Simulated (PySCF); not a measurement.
**C₂H₈N₂Si (SMILES C/C=N/[SiH2]N): density, localisation and related maps**

The calculation's input:

```
{"job": {"kind": "nmr", "xc": "PBE0", "basis": "pcSseg-1"}, "charge": 0, "multiplicity": 1}
C      2.438593     0.171616    -0.088562
C      1.122317    -0.464713     0.204350
N      0.063682    -0.079053    -0.334282
Si    -1.601611    -0.524017    -0.243523
N     -2.564065     0.845313     0.181346
H      3.120526    -0.572720    -0.497676
H      2.877672     0.550494     0.833483
H      2.316372     0.984931    -0.797925
H      1.166917    -1.295298     0.925569
H     -1.932899    -0.889467    -1.616316
H     -1.955094    -1.545424     0.746939
H     -2.499637     1.193373     1.125067
H     -2.557162     1.625452    -0.456198
```

Run with:

```sh
OMP_NUM_THREADS=1 python probes_run.py task.json out
```

Geometry: GFN2-xTB.

Level of theory: PBE0/pcSseg-1, SCF density, gas phase, non-relativistic in PySCF 2.14.0.

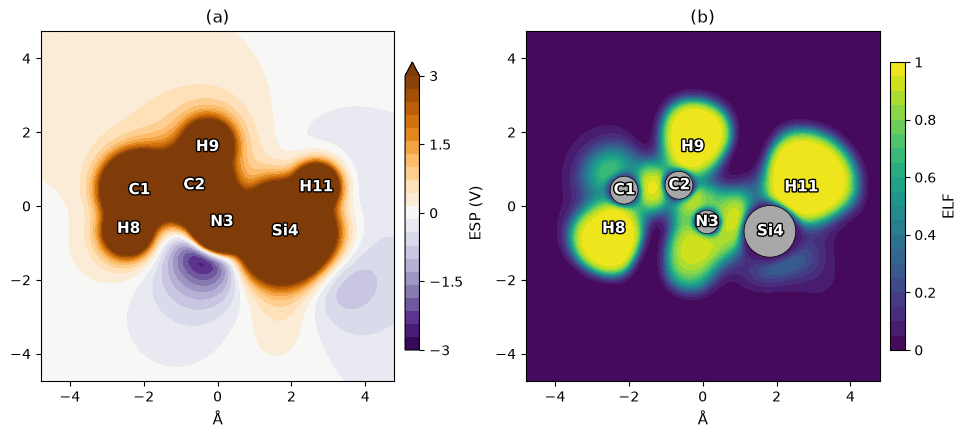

Figure 1. (a) electrostatic potential; (b) ELF on the plane of atoms N3, C2 and H9. Grey discs cover the atomic cores in the ELF map.

> Read the bonding off the picture.

The section cuts through C, N, Si and H sites.
C–N (1.25 Å): the ELF peaks at about 0.90 between the atoms; a multiple bond.
C–C (1.49 Å): the ELF peaks at about 0.95 between the atoms; localised, covalent bonding.
Si–N (1.73 Å): the ELF peaks at about 0.90 between the atoms, as expected for a shared but strongly polarised pair.
C–H (1.09 Å): the ELF climbs to about 1 towards the hydrogen, as it does in any bond to H: an ordinary covalent bond to hydrogen.
Si–H (1.47 Å): the ELF climbs to about 1 towards the hydrogen.
The ELF also peaks beside N3, away from the bonds: lone-pair regions.
In this plane, outside the dense part of the molecule, the potential is most negative (−2.5 V) near N3.

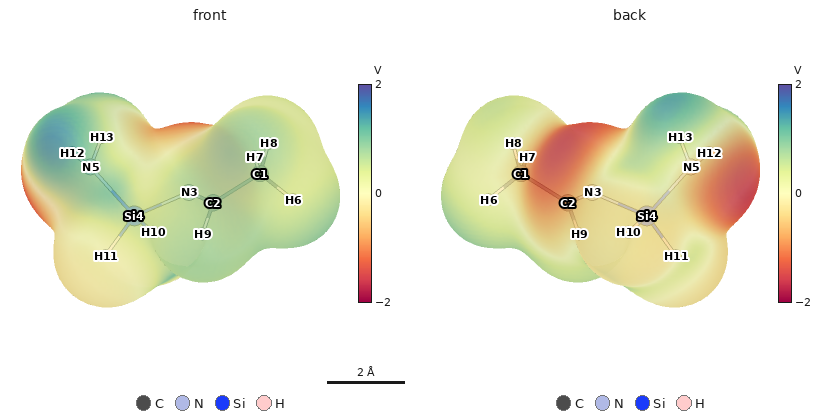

Figure 2. The electrostatic potential painted on the density surface at 0.002 e/bohr³, seen from the front and from behind; red is negative and blue positive.

> Where is the surface potential most negative and most positive?

The most negative region (about −1.6 V) lies over N5, the most positive (about +1.5 V) over H12. N5 is a likely acceptor of a hydrogen bond.

> How polar is the molecule by this calculation?

Its dipole moment is 2.16 D.

Cost: the PBE0/pcSseg-1 NMR shielding run behind this (13 atoms in its input) needed 12 s of wall time on one thread of Arm Neoverse V2, with a peak memory of 0.63 GiB. The host was shared, so the time is rough.
